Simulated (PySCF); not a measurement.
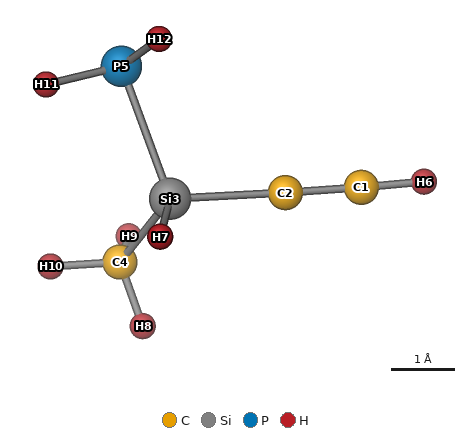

*The input geometry (ball-and-stick view, seen at a tilt; atoms are numbered from 1 in the order of the input).*

Bond lengths as drawn: C–C 1.23 Å, C–H 1.02 to 1.12 Å, C–Si 1.85 to 1.86 Å, H–P 1.40 Å, H–Si 1.48 Å and P–Si 2.25 Å.

**Run report: C₃H₇PSi, geometry relaxation**

- system: C₃H₇PSi
- method: PBE0-D3(BJ)/def2-SVP geometry optimisation, gas phase (PySCF 2.14.0)

Log:
```
step   0  E = -748.64666098  max force = 0.063506
step   1  E = -748.65113096  max force = 0.013482
step   2  E = -748.65175337  max force = 0.005063
step   3  E = -748.65222342  max force = 0.006356
step   4  E = -748.65239806  max force = 0.003854
step   5  E = -748.65245951  max force = 0.000769
step   6  E = -748.65247226  max force = 0.000534
step   7  E = -748.65247565  max force = 0.000357
optimisation converged
```

Trajectory as extended XYZ (Å, eV, eV/Å), 8 frames, from step=0 to step=7:
```
12
Properties=species:S:1:pos:R:3:forces:R:3 step=0 energy=-20371.71329
C     2.4275   -1.4480   -0.5688   -3.2656   1.9233   1.3369
C     1.4270   -0.8625   -0.1532    0.8085  -0.4429  -0.3365
Si   -0.0803    0.0497    0.4580    0.7683  -0.3104  -0.2623
C    -1.5984   -0.6643   -0.3319   -1.0404   0.4621   1.2620
P     0.1451    2.1787   -0.2417    0.0213  -0.0792  -0.6680
H     3.2538   -1.9177   -0.9422    2.0756  -1.2104  -0.8812
H    -0.0804   -0.1005    1.9336   -0.1080   0.0154   0.1922
H    -1.7434   -1.7070   -0.0728    0.0558  -0.5932   0.1815
H    -1.5866   -0.5900   -1.3924    0.2152   0.1406  -1.3945
H    -2.5208   -0.1321    0.0089    0.4714  -0.1439  -0.0611
H    -0.8027    2.6808    0.6623   -0.5276   0.1828   0.3315
H     1.1988    2.4846    0.6312    0.5255   0.0560   0.2996
12
Properties=species:S:1:pos:R:3:forces:R:3 step=1 energy=-20371.83492
C     2.4490   -1.2311   -0.6839    0.6598  -0.6933  -0.1481
C     1.4234   -0.8690   -0.1422   -0.4042   0.4508  -0.0047
Si   -0.0861   -0.0082    0.4761    0.1660  -0.0869  -0.0023
C    -1.6422   -0.7155   -0.2847   -0.0866  -0.0252  -0.2243
P     0.1638    2.1318   -0.2315   -0.0206   0.0562   0.1015
H     3.3475   -1.6769   -1.1059   -0.3529   0.3211   0.1154
H    -0.1236   -0.1424    1.9632   -0.0091   0.0231   0.0139
H    -1.7810   -1.7734   -0.0171    0.0462  -0.0265   0.0200
H    -1.6157   -0.6369   -1.3864    0.0554  -0.0145   0.1487
H    -2.5246   -0.1611    0.0670   -0.0305   0.0398   0.0504
H    -0.8185    2.6445    0.6767    0.0015  -0.0056  -0.0351
H     1.2478    2.4109    0.6596   -0.0250  -0.0390  -0.0353
12
Properties=species:S:1:pos:R:3:forces:R:3 step=2 energy=-20371.85186
C     2.4444   -1.2576   -0.6836   -0.1010  -0.2603   0.1893
C     1.4196   -0.8613   -0.1547    0.1138   0.2089  -0.2158
Si   -0.0806    0.0009    0.4695    0.0365  -0.0559   0.0358
C    -1.6354   -0.7161   -0.2877   -0.0770  -0.0056  -0.0410
P     0.1514    2.1474   -0.2238   -0.0129   0.0222   0.0260
H     3.3359   -1.6921   -1.1043   -0.0231   0.1044  -0.0250
H    -0.1152   -0.1335    1.9574    0.0020   0.0156   0.0046
H    -1.7575   -1.7762   -0.0181    0.0231   0.0004   0.0082
H    -1.6037   -0.6372   -1.3853    0.0214  -0.0041   0.0191
H    -2.5215   -0.1674    0.0697    0.0159  -0.0107   0.0053
H    -0.8337    2.6496    0.6855    0.0003  -0.0105  -0.0051
H     1.2361    2.4161    0.6661    0.0010  -0.0043  -0.0014
12
Properties=species:S:1:pos:R:3:forces:R:3 step=3 energy=-20371.86465
C     2.4324   -1.3016   -0.6790   -0.3268   0.0451   0.2146
C     1.4189   -0.8418   -0.1819    0.1819   0.0725  -0.1561
Si   -0.0716    0.0191    0.4562   -0.0805  -0.0355   0.0523
C    -1.6242   -0.7179   -0.2928    0.0123   0.0150   0.0997
P     0.1277    2.1772   -0.2103    0.0023  -0.0085  -0.0424
H     3.3185   -1.7306   -1.0976    0.2008  -0.0865  -0.1056
H    -0.0946   -0.1168    1.9448    0.0112  -0.0001  -0.0048
H    -1.7165   -1.7808   -0.0214   -0.0049   0.0107  -0.0044
H    -1.5908   -0.6376   -1.3874   -0.0167   0.0030  -0.0720
H    -2.5166   -0.1856    0.0738    0.0125  -0.0252  -0.0225
H    -0.8592    2.6499    0.7107   -0.0025  -0.0074   0.0207
H     1.2159    2.4393    0.6755    0.0104   0.0170   0.0207
12
Properties=species:S:1:pos:R:3:forces:R:3 step=4 energy=-20371.86940
C     2.4257   -1.3287   -0.6762   -0.1982   0.1001   0.0997
C     1.4234   -0.8222   -0.2041    0.1222   0.0087  -0.0716
Si   -0.0656    0.0325    0.4468   -0.0751  -0.0238   0.0314
C    -1.6161   -0.7184   -0.2949    0.0486   0.0188   0.0839
P     0.1079    2.1983   -0.2019    0.0053  -0.0123  -0.0396
H     3.3104   -1.7698   -1.0906    0.1195  -0.0863  -0.0523
H    -0.0753   -0.1079    1.9352    0.0111  -0.0087  -0.0054
H    -1.6888   -1.7831   -0.0255   -0.0138   0.0035  -0.0072
H    -1.5884   -0.6353   -1.3901   -0.0229   0.0025  -0.0514
H    -2.5138   -0.2011    0.0784    0.0012  -0.0143  -0.0185
H    -0.8781    2.6450    0.7331   -0.0023  -0.0013   0.0161
H     1.1986    2.4634    0.6807    0.0045   0.0130   0.0149
12
Properties=species:S:1:pos:R:3:forces:R:3 step=5 energy=-20371.87107
C     2.4242   -1.3390   -0.6767   -0.0166   0.0396  -0.0042
C     1.4297   -0.8063   -0.2189    0.0215   0.0031  -0.0039
Si   -0.0615    0.0396    0.4419   -0.0271  -0.0092   0.0064
C    -1.6103   -0.7183   -0.2945    0.0323   0.0066   0.0237
P     0.0936    2.2097   -0.1980    0.0010  -0.0079  -0.0107
H     3.3060   -1.7996   -1.0846    0.0082  -0.0293   0.0025
H    -0.0593   -0.1077    1.9294    0.0062  -0.0079  -0.0019
H    -1.6742   -1.7848   -0.0302   -0.0092  -0.0014  -0.0045
H    -1.5915   -0.6310   -1.3909   -0.0110   0.0011  -0.0086
H    -2.5112   -0.2113    0.0839   -0.0033  -0.0011  -0.0039
H    -0.8908    2.6401    0.7470   -0.0014   0.0025   0.0023
H     1.1854    2.4813    0.6825   -0.0007   0.0039   0.0028
12
Properties=species:S:1:pos:R:3:forces:R:3 step=6 energy=-20371.87142
C     2.4257   -1.3383   -0.6794    0.0275   0.0019  -0.0216
C     1.4336   -0.7993   -0.2244   -0.0088   0.0044   0.0089
Si   -0.0595    0.0408    0.4410    0.0005  -0.0007  -0.0013
C    -1.6078   -0.7185   -0.2931    0.0074  -0.0026  -0.0041
P     0.0873    2.2120   -0.1971   -0.0006  -0.0040   0.0035
H     3.3043   -1.8111   -1.0827   -0.0195   0.0003   0.0119
H    -0.0515   -0.1114    1.9279    0.0026  -0.0036   0.0001
H    -1.6709   -1.7860   -0.0328   -0.0027  -0.0016  -0.0012
H    -1.5945   -0.6276   -1.3897   -0.0015   0.0009   0.0058
H    -2.5091   -0.2147    0.0887   -0.0018   0.0028   0.0033
H    -0.8968    2.6386    0.7502   -0.0011   0.0018  -0.0031
H     1.1791    2.4883    0.6822   -0.0019   0.0004  -0.0021
12
Properties=species:S:1:pos:R:3:forces:R:3 step=7 energy=-20371.87151
C     2.4272   -1.3359   -0.6826    0.0184  -0.0077  -0.0121
C     1.4357   -0.7962   -0.2270   -0.0096   0.0034   0.0057
Si   -0.0581    0.0404    0.4412    0.0056   0.0015  -0.0011
C    -1.6066   -0.7190   -0.2914   -0.0049  -0.0042  -0.0073
P     0.0840    2.2119   -0.1969   -0.0007  -0.0018   0.0045
H     3.3036   -1.8143   -1.0837   -0.0114   0.0064   0.0050
H    -0.0469   -0.1147    1.9278    0.0011  -0.0002   0.0000
H    -1.6699   -1.7872   -0.0338    0.0009   0.0001   0.0003
H    -1.5962   -0.6255   -1.3878    0.0015   0.0007   0.0058
H    -2.5074   -0.2160    0.0930    0.0010   0.0012   0.0036
H    -0.9008    2.6380    0.7501   -0.0009   0.0002  -0.0028
H     1.1755    2.4913    0.6818   -0.0010   0.0003  -0.0016
```

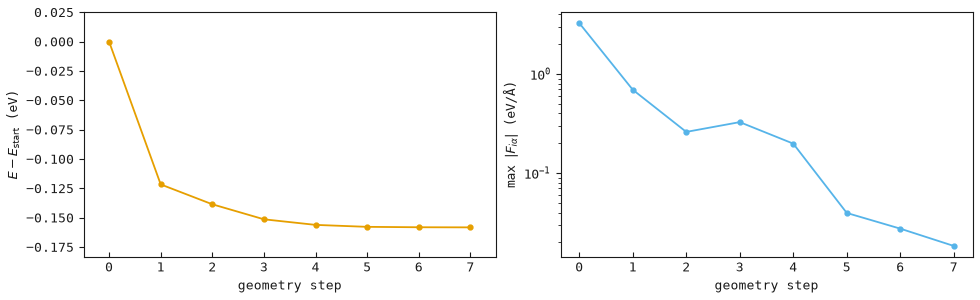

*Progress of the relaxation, step by step (steps are counted from 0).*

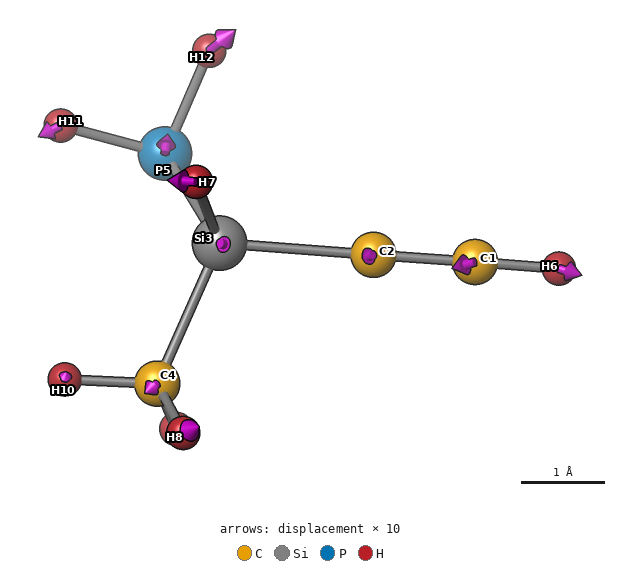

*The starting structure with the displacements as pink arrows, magnified 10 times (ball-and-stick view, seen at a tilt). The two geometries are laid on each other by the best rigid fit.*

The atom that moves furthest after the best rigid fit is H12 (0.053 Å). By element the largest moves are H 0.053 Å, C 0.035 Å, P 0.030 Å, Si 0.023 Å. Distances before and after: C1–H6 1.021 → 1.076 Å, C4–H9 1.063 → 1.100 Å, P5–H11 1.403 → 1.431 Å, C2–Si3 1.865 → 1.838 Å. Among the angles that change: Si3–C4–H9 112.9° → 110.3°, H8–C4–H10 105.9° → 108.3°. The energy falls by 0.158 eV in 7 geometry steps. Largest force component: 3.3 eV/Å at the start, 0.018 eV/Å at the end. (Atoms are counted from 1 in the order of the input.)

This output came from the following input.

Input file:
```
{"job": {"xc": "PBE0", "basis": "def2-SVP", "d3": "d3bj", "grid": 1, "shake": 0.01, "kind": "geom"}, "charge": 0, "multiplicity": 1}
C      2.427510    -1.448000    -0.568790
C      1.427010    -0.862520    -0.153230
Si    -0.080310     0.049670     0.457970
C     -1.598430    -0.664280    -0.331880
P      0.145100     2.178750    -0.241700
H      3.253810    -1.917720    -0.942230
H     -0.080350    -0.100470     1.933640
H     -1.743450    -1.707000    -0.072840
H     -1.586590    -0.590050    -1.392370
H     -2.520750    -0.132060     0.008950
H     -0.802710     2.680840     0.662280
H      1.198840     2.484560     0.631170
```

The first line tells a small driver script what to run in PySCF; the rest is the geometry in Å.

Launched with:
```bash
OMP_NUM_THREADS=1 python <driver script> task.json out
```

Summary:

```tsv
quantity	value
outcome	converged
total energy	−748.652476 hartree
dipole moment	0.86 D
point group	C1
hardware	1 CPU thread, shared host
wall time	44 s
peak memory	0.46 GiB
```

Hardware used: one thread of Arm Neoverse V1. The machine was shared with other jobs.
